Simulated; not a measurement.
# Ta(100) / 4 layers CaO / Ta(100): current against voltage, part 2 of 2

How much leaks through the barrier in Ta(100) / 4 layers CaO / Ta(100)?

unnamed code; plane-wave DFT, PBE+D3(BJ), PAW files; relaxation of a short slab with its lowest layers held; PAW set soft_1 (the session's first sound run).

So far. Step 2 (Relaxation of a short slab): The largest force component on a free atom ends at 0.019 eV/Å, under the tolerance of 0.03, after 7 steps.

### Step 3. Current against voltage

This step: plane-wave DFT, PBE, PAW files; density and current solved under bias between two reservoirs (Landauer), middle relaxed in a short slab, bulk layers laid on; PAW set soft_1.

System of this step: Ta(100) / 4 layers CaO / Ta(100). The cell holds 37 atoms: 29 Ta, 4 O and 4 Ca. Cell: a = 3.303 Å, b = 3.303 Å, c = 69.988 Å, α = 90.0°, β = 90.0°, γ = 90.0°. It derives from CaO and Ta. Regions: left lead, 15 atoms (15 Ta); barrier, 8 atoms (4 O and 4 Ca); right lead, 14 atoms (14 Ta). Vacuum lies along c.

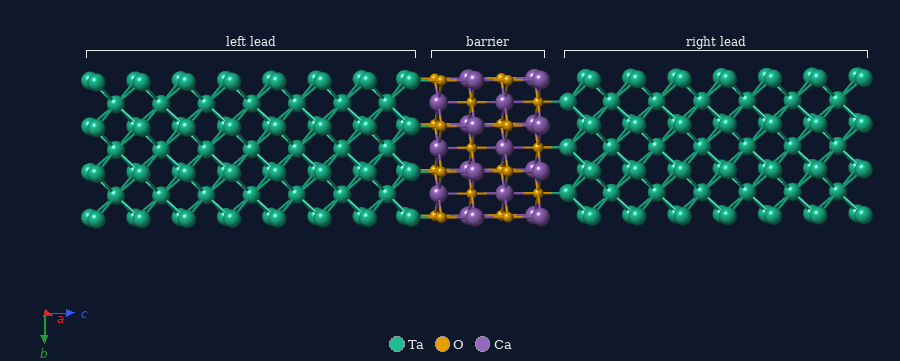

The cell of this step (tantalum teal, oxygen orange, calcium purple). 1×3×1 cells are drawn. Some periodic images of atoms are drawn too.

input.yaml reads:

```yaml
crystal:
  lattice:
    - [3.30256, 0.0, 0.0]
    - [0.0, 3.30256, 0.0]
    - [0.0, 0.0, 69.9876791023]
  atoms:
    - { symbol: Ta, position: [0.0, 0.0, 0.1000176044] }
    - { symbol: Ta, position: [0.5, 0.5, 0.1236114715] }
    - { symbol: Ta, position: [0.0, 0.0, 0.1472053386] }
    - { symbol: Ta, position: [0.5, 0.5, 0.1707992057] }
    - { symbol: Ta, position: [0.0, 0.0, 0.1943930728] }
    - { symbol: Ta, position: [0.5, 0.5, 0.2179869399] }
    - { symbol: Ta, position: [0.0, 0.0, 0.241580807] }
    - { symbol: Ta, position: [0.5, 0.5, 0.2651746741] }
    - { symbol: Ta, position: [0.0, 0.0, 0.2887685413] }
    - { symbol: Ta, position: [0.5, 0.5, 0.3123624084] }
    - { symbol: Ta, position: [0.0, 0.0, 0.3359562755] }
    - { symbol: Ta, position: [0.5, 0.5, 0.3595501426] }
    - { symbol: Ta, position: [0.0, 0.0, 0.3831440097] }
    - { symbol: Ta, position: [0.5, 0.5, 0.4066915711] }
    - { symbol: Ta, position: [0.0, 0.0, 0.4283211713] }
    - { symbol: O, position: [0.0, 0.0, 0.4595516927] }
    - { symbol: Ca, position: [0.5, 0.5, 0.4600617378] }
    - { symbol: O, position: [0.5, 0.5, 0.4945374966] }
    - { symbol: Ca, position: [0.0, 0.0, 0.4945530446] }
    - { symbol: O, position: [0.0, 0.0, 0.5289141551] }
    - { symbol: Ca, position: [0.5, 0.5, 0.5289208439] }
    - { symbol: O, position: [0.5, 0.5, 0.5638994239] }
    - { symbol: Ca, position: [0.0, 0.0, 0.5633750607] }
    - { symbol: Ta, position: [0.5, 0.5, 0.5950712929] }
    - { symbol: Ta, position: [0.0, 0.0, 0.6168559903] }
    - { symbol: Ta, position: [0.5, 0.5, 0.6404498574] }
    - { symbol: Ta, position: [0.0, 0.0, 0.6640437245] }
    - { symbol: Ta, position: [0.5, 0.5, 0.6876375916] }
    - { symbol: Ta, position: [0.0, 0.0, 0.7112314587] }
    - { symbol: Ta, position: [0.5, 0.5, 0.7348253259] }
    - { symbol: Ta, position: [0.0, 0.0, 0.758419193] }
    - { symbol: Ta, position: [0.5, 0.5, 0.7820130601] }
    - { symbol: Ta, position: [0.0, 0.0, 0.8056069272] }
    - { symbol: Ta, position: [0.5, 0.5, 0.8292007943] }
    - { symbol: Ta, position: [0.0, 0.0, 0.8527946614] }
    - { symbol: Ta, position: [0.5, 0.5, 0.8763885285] }
    - { symbol: Ta, position: [0.0, 0.0, 0.8999823956] }
kpoints:
  mp_grid: { grid: [6, 6, 1] }
hamiltonian:
  xc: pbe
  pseudopotentials: { kind: paw, paw: { folder: soft_1 } }
scf:
  occupations: { method: fermi_dirac, width: 0.1 }
  max_iter: 80
output:
  current_voltage:
    leads: [[5, 7], [30, 32]]
    bias: [0.25, 0.5, 1.0]
    kmesh: [16, 16]
    de: 0.036
    electrode_ends: [14, 23]
  write_potential: true
  write_density: true
  volumetric_format: npy
  elf: true
```

Run with:

```console
$ dft run input.yaml --threads 4 --pin off --max-ram 15360MiB --backend cpu --events-out ev --progress --plain --runs-dir out
```

Numbers of over 12 decimals in the logs are rounded to 6 here.

The program printed:

```text
[...]
Crystal: 37 atoms, lattice volume = 763.349 Å³
Basis set: ecut = 420 eV, 15065 PW (Γ)
Bands: 265, of which v1, the nominal top of the filled ones, is band 221 counted from 1 (220 counted from 0)
Symmetry: 8 space group operations
[...]
k-points: 10 of 36
[...]
SCF iter   1: F=—  HF=-297626.531736 eV  |F-HF|=—  |Δ(HF+E_count)|=         —  Δρ=7.06e-2  dr2=7.13e2  ethr=3.10e-3  ⟨swp⟩=14.1  Hψ=15398  notcnv=0  defer=16
[...]
SCF iter  15: F=-297609.008081 eV  HF=-297609.008081 eV  |F-HF|=5.04e-8  |Δ(HF+E_count)|=   8.07e-8  Δρ=2.15e-6  dr2=6.45e-8  ethr=2.27e-11  ⟨swp⟩=21.4  Hψ=12989  notcnv=0
SCF 1 converged in 15 iterations: F = -297609.008081 eV  dr2 = 6.45e-8
[...]
bias +0 V, iteration  1: dr2 4.53e-1 eV, mean Fermi level 13.7059 eV
bias +0 V, iteration  2: dr2 8.50e-3 eV, mean Fermi level 13.7038 eV
bias +0 V, iteration  3: dr2 9.15e-4 eV, mean Fermi level 13.7046 eV
bias +0 V, iteration  4: dr2 3.05e-4 eV, mean Fermi level 13.7046 eV
bias +0 V, iteration  5: dr2 2.79e-5 eV, mean Fermi level 13.7046 eV
bias +0 V, iteration  6: dr2 4.87e-6 eV, mean Fermi level 13.7046 eV
bias +0 V, iteration  7: dr2 1.36e-7 eV, mean Fermi level 13.7046 eV
bias +0 V, iteration  8: dr2 1.25e-8 eV, mean Fermi level 13.7046 eV
bias +0.25 V, iteration  1: dr2 4.22e2 eV, mean Fermi level 13.7087 eV
bias +0.25 V, iteration  2: dr2 5.89e1 eV, mean Fermi level 13.7018 eV
bias +0.25 V, iteration  3: dr2 8.93e-2 eV, mean Fermi level 13.7036 eV
bias +0.25 V, iteration  4: dr2 5.50e-4 eV, mean Fermi level 13.7033 eV
bias +0.25 V, iteration  5: dr2 5.74e-5 eV, mean Fermi level 13.7032 eV
bias +0.25 V, iteration  6: dr2 2.30e-5 eV, mean Fermi level 13.7032 eV
bias +0.25 V, iteration  7: dr2 3.35e-6 eV, mean Fermi level 13.7032 eV
bias +0.25 V, iteration  8: dr2 5.04e-7 eV, mean Fermi level 13.7032 eV
bias +0.25 V, iteration  9: dr2 1.77e-7 eV, mean Fermi level 13.7032 eV
bias +0.25 V, iteration 10: dr2 7.06e-8 eV, mean Fermi level 13.7032 eV
bias +0.5 V, iteration  1: dr2 4.77e-2 eV, mean Fermi level 13.7007 eV
bias +0.5 V, iteration  2: dr2 2.38e-3 eV, mean Fermi level 13.6986 eV
bias +0.5 V, iteration  3: dr2 2.66e-4 eV, mean Fermi level 13.6974 eV
bias +0.5 V, iteration  4: dr2 1.63e-4 eV, mean Fermi level 13.6971 eV
bias +0.5 V, iteration  5: dr2 7.68e-5 eV, mean Fermi level 13.6970 eV
bias +0.5 V, iteration  6: dr2 1.08e-5 eV, mean Fermi level 13.6969 eV
bias +0.5 V, iteration  7: dr2 7.21e-7 eV, mean Fermi level 13.6969 eV
bias +0.5 V, iteration  8: dr2 2.02e-7 eV, mean Fermi level 13.6969 eV
bias +0.5 V, iteration  9: dr2 2.31e-8 eV, mean Fermi level 13.6969 eV
bias +1 V, iteration  1: dr2 1.22e-2 eV, mean Fermi level 13.6889 eV
bias +1 V, iteration  2: dr2 4.75e-4 eV, mean Fermi level 13.6881 eV
bias +1 V, iteration  3: dr2 3.16e-5 eV, mean Fermi level 13.6880 eV
bias +1 V, iteration  4: dr2 8.86e-6 eV, mean Fermi level 13.6878 eV
bias +1 V, iteration  5: dr2 4.41e-6 eV, mean Fermi level 13.6877 eV
bias +1 V, iteration  6: dr2 1.78e-6 eV, mean Fermi level 13.6876 eV
bias +1 V, iteration  7: dr2 5.02e-7 eV, mean Fermi level 13.6876 eV
bias +1 V, iteration  8: dr2 1.54e-7 eV, mean Fermi level 13.6876 eV
bias +1 V, iteration  9: dr2 3.57e-8 eV, mean Fermi level 13.6876 eV
transmission: 230 of 2295 steps passed
transmission: 459 of 2295 steps passed
[...]
transmission: 2295 of 2295 steps passed
[...]
SCF converged after 15 iterations
Free energy (F): -297609.008081 eV
[...]
Internal energy: -297607.699518 eV  (E = F + TS)
E sigma→0 (E₀):  -297608.353800 eV
Entropy (-TS):   -1.308563 eV (-35.367 meV/atom)
Fermi energy:    13.698173 eV
[...]
--- Band table (eV; the first three rows and the last of 10) ---
  k-point 0: bands = [... 217 lower, 14.4305, 14.4305, 14.4312, 14.4312, 14.4675, 14.4675, 14.5012, 14.5142, ... 40 higher]
  k-point 1: bands = [... 217 lower, 14.0938, 14.1063, 14.1351, 14.2682, 14.2826, 14.3321, 14.4284, 14.4438, ... 40 higher]
  k-point 2: bands = [... 217 lower, 13.7797, 13.8486, 13.9059, 13.9340, 13.9372, 13.9490, 13.9519, 14.0347, ... 40 higher]
  k-point 9: bands = [... 217 lower, 13.5703, 13.5703, 13.8614, 13.8614, 14.0152, 14.0152, 14.2609, 14.2609, ... 40 higher]
--- Current–voltage curve ---
  leads      : [5, 7] from 7.00 to 28.46 and [30, 32] from 43.17 to 62.99 Å, reservoirs outside 20.66 and 50.38
  electrodes : end at 29.98 and 41.65 Å
  density    : 406 bands, filled at a thermal energy of 1.000e-1 eV; current at 300 K
  bias (V)   current (A)   every other point   every other energy   edges, levels   drop (V)   electrons moved   misfit (meV)   iterations
        +0      0.0000e0            0.0000e0             0.0000e0        0.0000e0     +0.000            0.00e0           70.4   8
     +0.25     6.6346e-7           5.8185e-7            6.6355e-7      3.1097e-10     +0.247           2.75e-3           70.9   10
      +0.5     1.3286e-6           1.1145e-6            1.3276e-6       9.9052e-9     +0.496           5.70e-3           71.2   9
        +1     1.8947e-6           1.4784e-6            1.8946e-6       2.2326e-9     +0.992           1.14e-2           70.6   9
  At 0 V the conductance is 3.5474e-6 S, 3.2524e13 S/m².
```

Run time: 38 min. Hardware: 4 threads of Arm Neoverse V1, shared host; peak memory 7.3 GiB; 2.3 h of CPU time.

This run has no spin polarisation although its electron count is odd.

This step gave:

```
free energy                               : -297609.0081 eV
energy at zero smearing                   : -297608.3538 eV
Fermi energy                              : 13.70 eV
conductance at 0 V                        : 3.25e13 S/m²
conductance at 0 V per cell               : 0.04578 G₀
current at 0.25 V                         : 6.63e-7 A
voltage drop at 0.25 V                    : 0.2473 V
current at 0.5 V                          : 1.33e-6 A
voltage drop at 0.5 V                     : 0.4957 V
current at 1 V                            : 1.89e-6 A
voltage drop at 1 V                       : 0.9916 V
cell area                                 : 10.91 Å²
I/V at the lowest positive bias, per cell : 0.03425 G₀
```

Cell area 10.907 Å². Current through one cell, I against bias:

```csv
bias (V),"current through one cell, I (μA)"
0.000,0
0.250,0.663
0.500,1.33
1.000,1.89
```

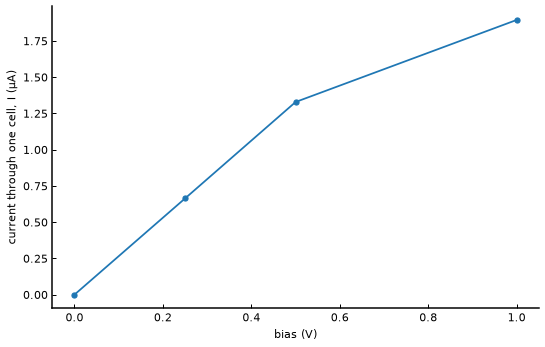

Current through one cell, I against bias.

Curves for up to five of the biases; the window between the two Fermi levels is ±V/2. The transmission per spin, zone mean by energy, zero at the mean Fermi level; read off at these points:

```
energy (eV)     0 V  0.25 V    0.5 V      1 V
      -0.60       -       -        -  0.00220
      -0.40       -       -  0.00631   0.0110
      -0.20  0.0120  0.0130   0.0154   0.0148
       0.00  0.0479  0.0290   0.0290   0.0289
       0.07  0.0725  0.0418   0.0396   0.0340
       0.14  0.0673  0.0582   0.0523   0.0427
       0.20  0.0956  0.0734   0.0599   0.0396
       0.25   0.134  0.0846   0.0692   0.0381
       0.40       -       -   0.0927   0.0317
       0.60       -       -        -   0.0238
```

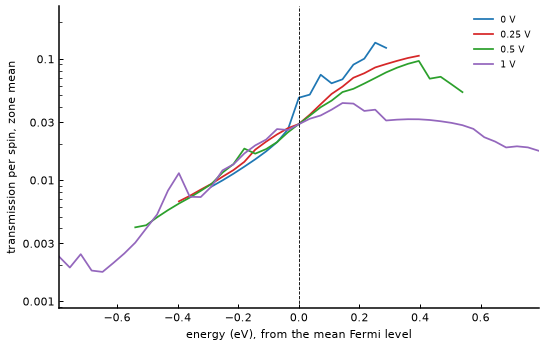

Transmission per spin, zone mean, plotted against energy.

Table of open channels of the leads at 0 V, zone mean by energy, zero at the Fermi level:

| energy (eV) | channels left | channels right |
| --- | --- | --- |
| -0.288 | 3.23 | 3.25 |
| -0.252 | 3.07 | 3.07 |
| -0.216 | 2.87 | 2.93 |
| -0.180 | 2.90 | 2.87 |
| -0.144 | 2.78 | 2.78 |
| -0.108 | 2.81 | 2.73 |
| -0.072 | 2.67 | 2.61 |
| -0.036 | 2.57 | 2.57 |
| 0.000 | 2.62 | 2.59 |
| 0.036 | 2.59 | 2.59 |
| 0.072 | 2.46 | 2.46 |
| 0.108 | 2.37 | 2.34 |
| 0.144 | 2.26 | 2.23 |
| 0.180 | 2.07 | 2.07 |
| 0.216 | 2.01 | 2.01 |
| 0.252 | 2.00 | 2.00 |
| 0.288 | 1.96 | 1.93 |

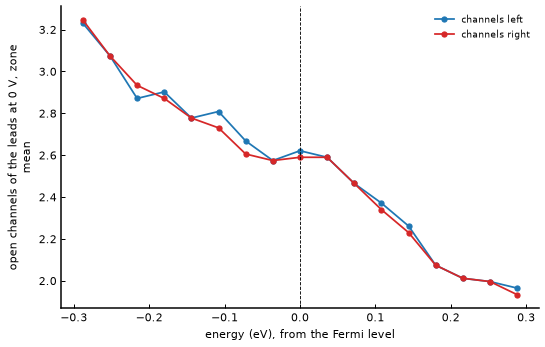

Open channels of the leads at 0 V, zone mean, plotted against energy.

Hartree potential energy less that at 0 V, planar mean against z:

```
z (Å)  0.25 V (eV)  0.5 V (eV)  1 V (eV)
    5        0.121       0.238     0.474
   10        0.123       0.242     0.483
   15        0.123       0.242     0.482
   20        0.122       0.240     0.478
   25        0.123       0.241     0.479
   30        0.122       0.244     0.490
   35       0.0126      0.0694     0.145
   40       -0.111      -0.218    -0.431
   45       -0.124      -0.253    -0.509
   50       -0.125      -0.255    -0.513
   55       -0.126      -0.256    -0.514
   60       -0.126      -0.258    -0.517
   65       -0.126      -0.255    -0.508
```

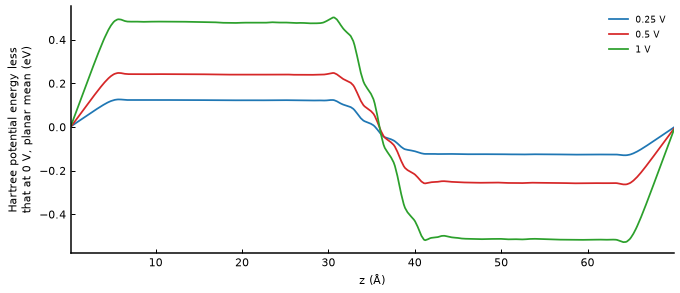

Hartree potential energy less that at 0 V, planar mean, plotted against z.

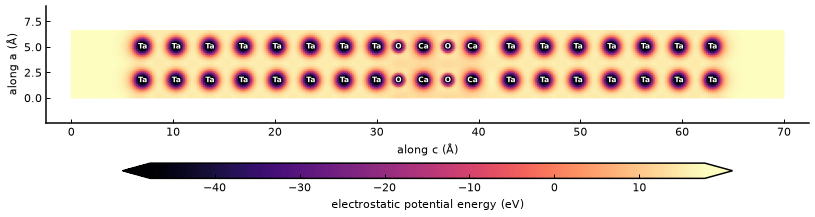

Electrostatic potential energy in the ca plane at fractional y = 0.000, with atoms of Ta and O and Ca within 0.2 Å of it. With pseudopotentials it is smooth inside the atoms' cores, unlike the true potential. The map starts off the cell's origin, so that atoms lie inside it.

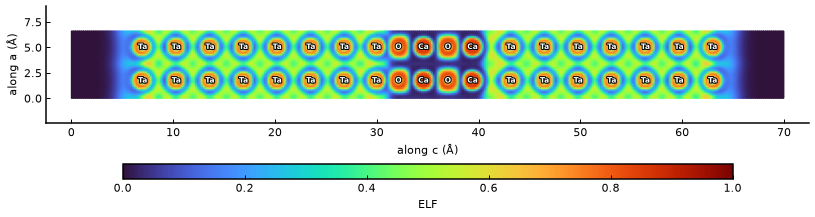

ELF in the ca plane at fractional y = 0.000, with atoms of Ta and O and Ca within 0.2 Å of it. It is the smooth field of the valence electrons, not physical close to the nuclei. The map starts off the cell's origin, so that atoms lie inside it.

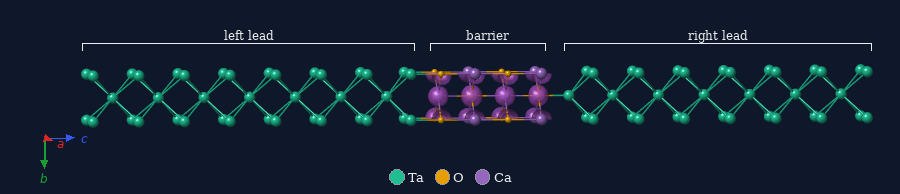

Surface of ELF = 0.79.

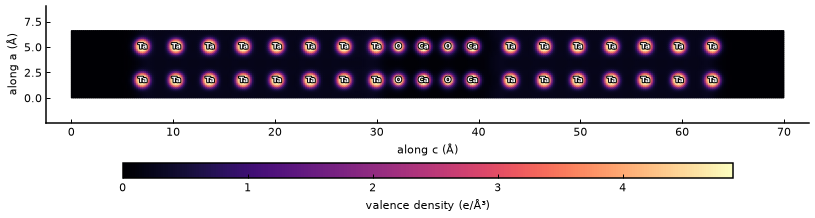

Valence density in the ca plane at fractional y = 0.000, with atoms of Ta and O and Ca within 0.2 Å of it. It is the smooth field of the valence electrons, not physical close to the nuclei. The map starts off the cell's origin, so that atoms lie inside it.

The biased cycles converged, and the potential of a lead differs from one period to the next by at most 71 meV, more than the few hundredths of an eV wanted.

By hand: at 1 V the transmission averages 0.0247 per spin between −V/2 and V/2, so I ≈ G0 T V = 7.748×10⁻⁵ S × 0.0247 × 1 V = 1.9e-6 A, against 1.9e-6 A from the program's sum.

### Step 4. Slope of the curve

This step: plane-wave DFT, PBE, PAW files; density and current solved under bias between two reservoirs (Landauer), differences of the sweep; PAW set soft_1.

The dI/dV by differences by bias:

```csv
bias (V),dI/dV by differences (G0 a cell)
0.125,0.0343
0.375,0.0343
0.750,0.0146
```

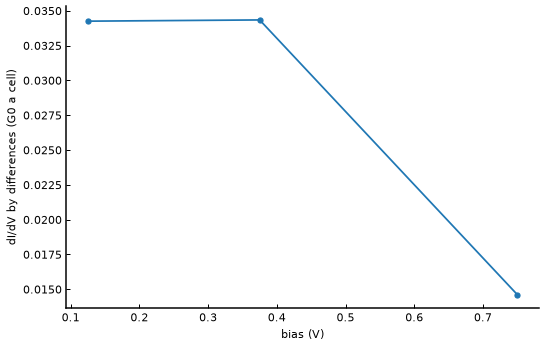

dI/dV by differences, plotted against bias.

### Step 5. What came out

* conductance at 0 V: 3.3e13 S/m²
* current density at 0.25 V: 6.08e12 A/m²
* current density at 0.5 V: 1.22e13 A/m²
* current density at 1 V: 1.74e13 A/m²
* voltage drop at 1 V: 0.992 V

**Reading.** The junction passes 1.7e13 A/m² at 1 V and has a conductance of 3.3e13 S/m² at 0 V. With 0.046 G0 per surface cell the junction is in the tunnelling regime. 99.2 % of the bias falls between the cuts in the two leads at 1 V, the rest at the reservoirs. I/V changes by a factor of 0.71 from 0.25 to 1 V: the curve is sublinear. The conductance at 0 V is 1.3 times I/V at 0.25 V: the 0 V transmission averaged over ±0.125 eV is 0.043; the step from there to 0.034 is the change of the transmission under bias. The leads' potential fails to repeat by up to 71 meV, more than the few hundredths of an eV wanted. On every other k-point the current differs by up to 22 % (at 1 V), so the mesh isn't converged. A semilocal functional makes the barrier's gap too small, which is expected to leave the current too high. Spin-orbit coupling is left out, which matters for Ta. The CaO is strained by -2.9 % in plane.

[Logs are printed without paths, hosts, clocks, repeated set-up lines and the standing remarks that a program may print on its own settings, such as how far it seeks lower states.]

[Hosts, paths, dates, database ids (printed as entryN), source tags and the programs' standing remarks are cut or masked in the printed files.]
